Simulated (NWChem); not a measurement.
## Run report: SiHCl₂O₂, optimise calculation (part 1 of 2)

- system: SiHCl₂O₂, multiplicity 2, SMILES [O][Si](O)(Cl)Cl
- method: BP86/def2-SVP, UKS (NWChem 7.3.0)

The run did not end well. The geometry comes from this level: PBE0-D4/def2-TZVP.

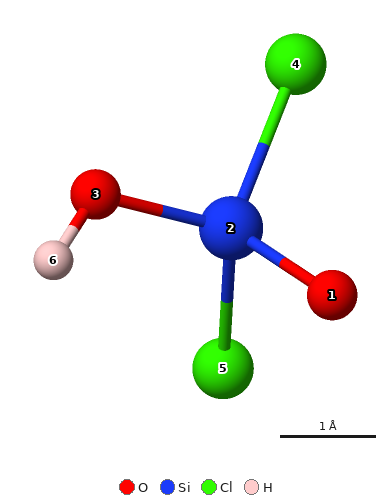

Figure 1. The structure (ball-and-stick view, seen at a tilt; atoms are numbered from 1 in the order of the input). Bond lengths as drawn: Cl–Si 2.01 to 2.03 Å, H–O 0.96 Å and O–Si 1.62 to 1.65 Å.

### The input
```
start test
title "Cl2HO2Si optimise"
memory stack 880 mb heap 220 mb global 1100 mb

geometry units angstrom
  O     -1.226100     0.180900     1.211600
  Si    -0.270900     0.041200    -0.123700
  O      1.051900    -0.855800     0.114900
  Cl    -1.218400    -0.789200    -1.696000
  Cl     0.111400     2.012000    -0.434200
  H      1.594100    -0.653200     0.881200
end

basis spherical bse
  * library def2-SVP
end

dft
  xc becke88 perdew86
  mult 2
  grid fine
  convergence energy 1e-07
  iterations 100
  mulliken
  print low
end

driver
  maxiter 60
end

freq
  temp 3 298.15 400 700
end

task dft optimize
task dft frequencies
```

Command:
```bash
nwchem test.nw > test.out
```

### What the program printed
```
Northwest Computational Chemistry Package (NWChem) 7.3.0
             --------------------------------------------------------

           Job information
           ---------------

    nwchem branch   = 7.3.0
    use scalapack   = T
    input           = test.nw
    prefix          = test.
    data base       = ./test.db
    status          = startup
    nproc           =        1

           Memory information
           ------------------

    heap     =     28835834 doubles =      220.0 Mbytes
    stack    =    115343359 doubles =      880.0 Mbytes
    global   =    144179200 doubles =     1100.0 Mbytes (distinct from heap & stack)
    total    =    288358393 doubles =     2200.0 Mbytes
    verify   = yes
    hardfail = no

           Directory information
           ---------------------

  0 permanent = .
  0 scratch   = .

                                NWChem Input Module
                                -------------------

                                 Cl2HO2Si optimise
                                 -----------------

 Scaling coordinates for geometry "geometry" by  1.889725989
 (inverse scale =  0.529177249)

 C1  symmetry detected

          ------
          auto-z
          ------
  no constraints, skipping    0.0000000000000000
  no constraints, skipping    0.0000000000000000

                             Geometry "geometry" -> ""
                             -------------------------

 Output coordinates in angstroms (scale by  1.889725989 to convert to a.u.)

  No.       Tag          Charge          X              Y              Z
 ---- ---------------- ---------- -------------- -------------- --------------
    1 O                    8.0000     1.00181088    -0.31343148    -1.51576880
    2 Si                  14.0000     0.34855978     0.01919865    -0.04010982
    3 O                    8.0000     1.44758690     0.20327078     1.13018742
    4 Cl                  17.0000    -0.75752805     1.70314147    -0.02129527
    5 Cl                  17.0000    -0.80688408    -1.63907966     0.16404386
    6 H                    1.0000     2.11998712    -0.47654625     1.21946254

      Atomic Mass
      -----------

      O                 15.994910
      Si                27.976930
      Cl                34.968850
      H                  1.007825

 Effective nuclear repulsion energy (a.u.)     366.8585205585

            Nuclear Dipole moment (a.u.)
            ----------------------------
        X                 Y               Z
 ---------------- ---------------- ----------------
     0.0000000000    -0.0000000000     0.0000000000

                                Z-matrix (autoz)
                                --------

 Units are Angstrom for bonds and degrees for angles

      Type          Name      I     J     K     L     M      Value
      ----------- --------  ----- ----- ----- ----- ----- ----------
    1 Stretch                  1     2                       1.64771
    2 Stretch                  2     3                       1.61596
    3 Stretch                  2     4                       2.01481
    4 Stretch                  2     5                       2.03141
    5 Stretch                  3     6                       0.96033
    6 Bend                     1     2     3               113.70011
    7 Bend                     1     2     4               113.24942
    8 Bend                     1     2     5                98.66826
    9 Bend                     2     3     6               117.57315
   10 Bend                     3     2     4               105.74752
   11 Bend                     3     2     5               114.01911
   12 Bend                     4     2     5               111.65854
   13 Torsion                  1     2     3     6         -49.85522
   14 Torsion                  4     2     3     6        -174.72306
   15 Torsion                  5     2     3     6          62.21956

            XYZ format geometry
            -------------------
     6
 geometry
 O                     1.00181088    -0.31343148    -1.51576880
 Si                    0.34855978     0.01919865    -0.04010982
 O                     1.44758690     0.20327078     1.13018742
 Cl                   -0.75752805     1.70314147    -0.02129527
 Cl                   -0.80688408    -1.63907966     0.16404386
 H                     2.11998712    -0.47654625     1.21946254

 ==============================================================================
                                internuclear distances
 ------------------------------------------------------------------------------
       center one      |      center two      | atomic units |  angstroms
 ------------------------------------------------------------------------------
    2 Si               |   1 O                |     3.11372  |     1.64771
    3 O                |   2 Si               |     3.05373  |     1.61596
    4 Cl               |   2 Si               |     3.80743  |     2.01481
    5 Cl               |   2 Si               |     3.83880  |     2.03141
    6 H                |   3 O                |     1.81477  |     0.96033
 ------------------------------------------------------------------------------
                         number of included internuclear distances:          5
 ==============================================================================

 ==============================================================================
                                 internuclear angles
 ------------------------------------------------------------------------------
        center 1       |       center 2       |       center 3       |  degrees
 ------------------------------------------------------------------------------
    1 O                |   2 Si               |   3 O                |   113.70
    1 O                |   2 Si               |   4 Cl               |   113.25
    1 O                |   2 Si               |   5 Cl               |    98.67
    3 O                |   2 Si               |   4 Cl               |   105.75
    3 O                |   2 Si               |   5 Cl               |   114.02
    4 Cl               |   2 Si               |   5 Cl               |   111.66
    2 Si               |   3 O                |   6 H                |   117.57
 ------------------------------------------------------------------------------
                            number of included internuclear angles:          7
 ==============================================================================

 Summary of "ao basis" -> "" (spherical)
 ------------------------------------------------------------------------------
       Tag                 Description            Shells   Functions and Types
 ---------------- ------------------------------  ------  ---------------------
 *                          def2-SVP                  on all atoms

  perdew86 is a nonlocal functional; adding perdew81 local functional.

                           NWChem Geometry Optimization
                           ----------------------------

                                 Cl2HO2Si optimise

  no constraints, skipping    0.0000000000000000
 maximum gradient threshold         (gmax) =   0.000450
 rms gradient threshold             (grms) =   0.000300
 maximum cartesian step threshold   (xmax) =   0.001800
 rms cartesian step threshold       (xrms) =   0.001200
 fixed trust radius                (trust) =   0.300000
 maximum step size to saddle      (sadstp) =   0.100000
 energy precision                  (eprec) =   5.0D-06
 maximum number of steps          (nptopt) =   60
 initial hessian option           (inhess) =    0
 line search option               (linopt) =    1
 hessian update option            (modupd) =    1
 saddle point option              (modsad) =    0
 initial eigen-mode to follow     (moddir) =    0
 initial variable to follow       (vardir) =    0
 follow first negative mode     (firstneg) =    T
 apply conjugacy                    (opcg) =    F
 source of zmatrix                         =   autoz

          -------------------
          Energy Minimization
          -------------------

 Names of Z-matrix variables
    1              2              3              4              5
    6              7              8              9             10
   11             12             13             14             15

 Variables with the same non-blank name are constrained to be equal

 Using diagonal initial Hessian
 Scaling for Hessian diagonals: bonds = 1.00  angles = 0.25  torsions = 0.10

          --------
          Step   0
          --------

                         Geometry "geometry" -> "geometry"
                         ---------------------------------

 Output coordinates in angstroms (scale by  1.889725989 to convert to a.u.)

  No.       Tag          Charge          X              Y              Z
 ---- ---------------- ---------- -------------- -------------- --------------
    1 O                    8.0000     1.00181088    -0.31343148    -1.51576880
    2 Si                  14.0000     0.34855978     0.01919865    -0.04010982
    3 O                    8.0000     1.44758690     0.20327078     1.13018742
    4 Cl                  17.0000    -0.75752805     1.70314147    -0.02129527
    5 Cl                  17.0000    -0.80688408    -1.63907966     0.16404386
    6 H                    1.0000     2.11998712    -0.47654625     1.21946254

      Atomic Mass
      -----------

      O                 15.994910
      Si                27.976930
      Cl                34.968850
      H                  1.007825

 Effective nuclear repulsion energy (a.u.)     366.8585205585

            Nuclear Dipole moment (a.u.)
            ----------------------------
        X                 Y               Z
 ---------------- ---------------- ----------------
     0.0000000000    -0.0000000000     0.0000000000

                                 NWChem DFT Module
                                 -----------------

                                 Cl2HO2Si optimise

                      Basis "ao basis" -> "ao basis" (spherical)
                      -----
  [basis functions not shown]

 Summary of "ao basis" -> "ao basis" (spherical)
 ------------------------------------------------------------------------------
       Tag                 Description            Shells   Functions and Types
 ---------------- ------------------------------  ------  ---------------------
 O                          def2-SVP                 6       14   3s2p1d
 Si                         def2-SVP                 8       18   4s3p1d
 Cl                         def2-SVP                 8       18   4s3p1d
 H                          def2-SVP                 3        5   2s1p

  Caching 1-el integrals
   Time after variat. SCF:      0.2

     ---------------------------------------------
      Total Density - Mulliken Population Analysis
     ---------------------------------------------

    Atom       Charge   Shell Charges
 -----------   ------   -------------------------------------------------------
    1 O    8     8.86   1.99  1.15  0.75  2.95  2.01  0.00
    2 Si  14    12.51   2.00  1.99  0.79  0.02  5.93  0.85  0.52  0.41
    3 O    8     8.73   1.99  1.10  0.62  3.09  1.92  0.00
    4 Cl  17    17.30   2.00  1.99  1.22  0.71  5.94  2.13  3.29  0.01
    5 Cl  17    16.95   2.00  1.99  1.22  0.72  5.94  1.99  3.08  0.01
    6 H    1     0.65   0.52  0.07  0.06

     --------------------------------------------
      Spin Density - Mulliken Population Analysis
     --------------------------------------------

    Atom       Charge   Shell Charges
 -----------   ------   -------------------------------------------------------
    1 O    8     0.47   0.00  0.00 -0.00  0.29  0.18  0.00
    2 Si  14     0.01   0.00  0.00  0.00  0.00  0.00  0.00  0.00  0.00
    3 O    8     0.01   0.00  0.00 -0.00  0.00  0.00 -0.00
    4 Cl  17     0.06   0.00  0.00 -0.00 -0.00  0.00  0.02  0.04 -0.00
    5 Cl  17     0.46   0.00  0.00  0.00 -0.00  0.00  0.18  0.27  0.00
    6 H    1     0.00   0.00  0.00  0.00
   Time prior to 1st pass:      0.2

           Memory utilization after 1st SCF pass:
           Heap Space remaining (MW):        0.00                  88
          Stack Space remaining (MW):      115.34           115342420
```

The NWChem run behind this (6 atoms in its input) lasted 2.8 min of wall time on one thread of Intel Xeon at 2.6 GHz (Ice Lake). The host was shared, so the time is rough.
